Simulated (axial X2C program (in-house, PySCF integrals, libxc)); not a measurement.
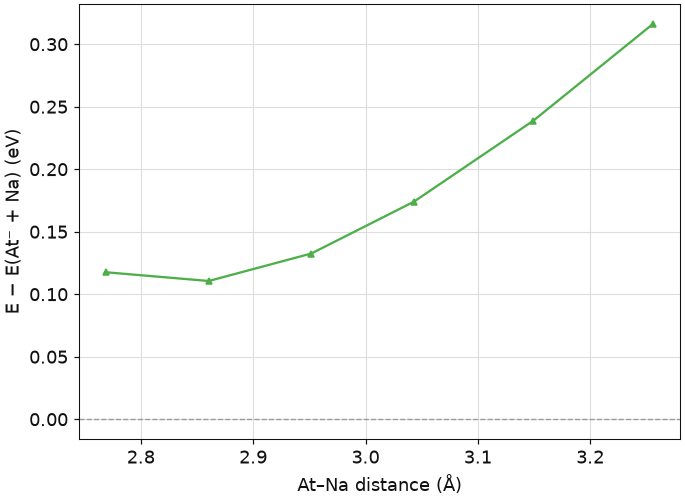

*Energy at 6 bond lengths, for one set of occupations held fixed; the line joins the points.*

The lowest point is at 2.86 Å; the points are too few or too rough near it for spectroscopic constants. The whole curve lies above At⁻ + Na, so the molecule isn't bound against them at this level.

**Relativistic diatomic calculation, with input and output: AtNa⁻**

AtNa⁻, single determinant with Ω = 3/2 (not the lowest found). Computed at this level: PBE0, two-component X2C with atomic mean-field Coulomb and Gaunt terms, At dyall-acv3z, Na dyall-av3z (cores contracted) (axial X2C program (in-house, PySCF integrals, libxc)).

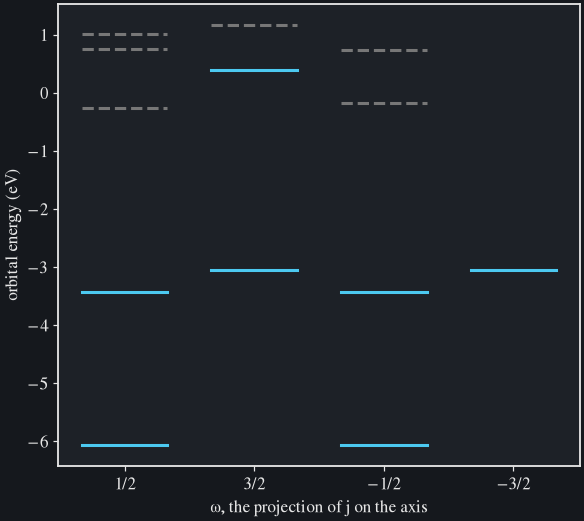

*Orbital energies near the frontier at 3.04 Å, filled (solid) and empty (dashed).*

The highest filled spinor (3/2; 95 % Na p, 4 % Na d) lies at 0.40 eV, the lowest empty one (1/2; 65 % Na s, 22 % Na p) at −0.27 eV. A filled level above zero is held only by the finite basis .

These pictures come from the run below.

**The input**
```
{"zs": [85, 11], "q": -1, "bas": ["dyall-acv3z", "dyall-av3z"], "levels": ["PBE0", "HF", "PBE"], "cc": true, "r0": 3.02, "thr": -1.0, "nmax": 90, "npts": 10, "nst": 2, "ntry": 6}
```

The line is the task of a batch: nuclear charges, charge, bases, the levels to run, a first guess of the distance and further settings. This report covers PBE0 with spin-orbit coupling. The log is that of the reference distance 3.043 Å.

Launched within a batch (the task file carries these settings):
```bash
python <driver script> task.json out
```

**Log**
```
two-component X2C + atomic mean field  PBE0
basis functions 240  fitting functions 1281  grid points 5087
iter        total energy     max residual
   1     -23047.058774018     7.78e+00
   2     -23047.180871758     4.37e-02
   3     -23047.180895337     1.02e-02
   4     -23047.180983793     3.47e-03
   5     -23047.180984364     3.50e-04
   6     -23047.180985670     2.98e-04
   7     -23047.180985766     8.57e-05
   8     -23047.180985918     1.94e-04
   9     -23047.180986359     3.66e-05
  10     -23047.180986372     1.34e-05
  11     -23047.180986377     7.23e-06
converged
one-electron -31772.93479945  Coulomb 9021.74561891  exact exchange -107.22668727  xc functional -328.37579273  nuclear repulsion 162.59634972  atomic mean-field constant -22.98567556
```

**The points of the curve**

| R (Å) | E (hartree) | dipole (D; origin at the first atom, positive when the second is positive) | highest filled (eV) | lowest empty (eV) |
| --- | --- | --- | --- | --- |
| 2.769 | −23047.183060 | −6.62 | 0.38 | −0.20 |
| 2.860 | −23047.183316 | −6.95 | 0.38 | −0.24 |
| 2.952 | −23047.182509 | −7.31 | 0.39 | −0.26 |
| 3.043 | −23047.180986 | −7.70 | 0.40 | −0.27 |
| 3.150 | −23047.178600 | −8.17 | 0.41 | −0.27 |
| 3.256 | −23047.175756 | −8.63 | 0.43 | −0.26 |

**Key numbers**

```tsv
quantity	value
outcome	converged; a filled level lies above zero
hardware	1 thread of Arm Neoverse V1, 24 GiB of memory available, shared host
wall time	17 s
peak memory	0.69 GiB
```

**Notes**

The highest filled level (PBE0, up to 0.43 eV) lies above zero. That is common for anions, where the functional's self-interaction leaves the outer electrons unbound; only the finite basis holds them, so such levels depend on it. To bear in mind: 6 of the 10 points asked for were kept; at every distance an empty level lies below a filled one, since the occupations are held fixed.
